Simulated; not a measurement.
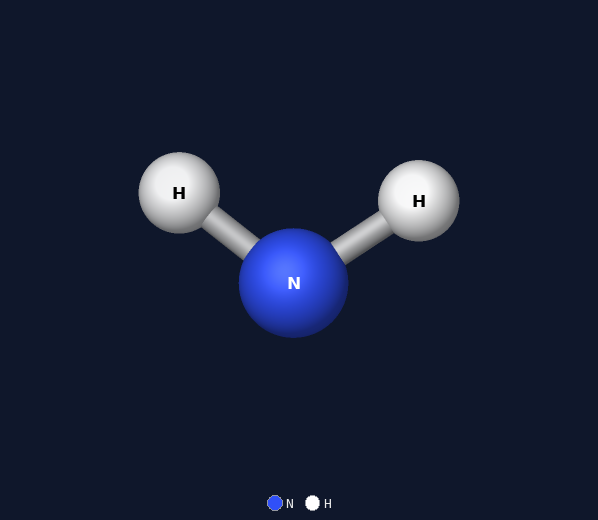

State: neutral, doublet. Geometry: atoms displaced at random (about 0.015 Å) from a stationary point of GFN2-xTB. Program: an electronic-structure code.

Tabulate dipole (D) at these levels: B97M-V/def2-TZVPP; CAM-B3LYP-D4/def2-TZVPP; PBE-D4/def2-TZVPP; PBE0-D4/def2-TZVPP; UHF-CCSD(T) (frozen core)/def2-TZVPP; r2SCAN-D4/def2-TZVPP; ωB97M-V/def2-TZVPP.

```json
{"level": "B97M-V/def2-TZVPP", "dipole (D)": "1.68"}
{"level": "CAM-B3LYP-D4/def2-TZVPP", "dipole (D)": "1.81"}
{"level": "PBE-D4/def2-TZVPP", "dipole (D)": "1.71"}
{"level": "PBE0-D4/def2-TZVPP", "dipole (D)": "1.77"}
{"level": "UHF-CCSD(T) (frozen core)/def2-TZVPP", "dipole (D)": "1.75"}
{"level": "r2SCAN-D4/def2-TZVPP", "dipole (D)": "1.75"}
{"level": "ωB97M-V/def2-TZVPP", "dipole (D)": "1.78"}
```

Time and hardware: 7 timed runs behind this (inputs of 3 atoms) took 0.2 to 1.2 s of wall time each (median 0.55 s), on 4 threads (processor not recorded). The program was a development build.
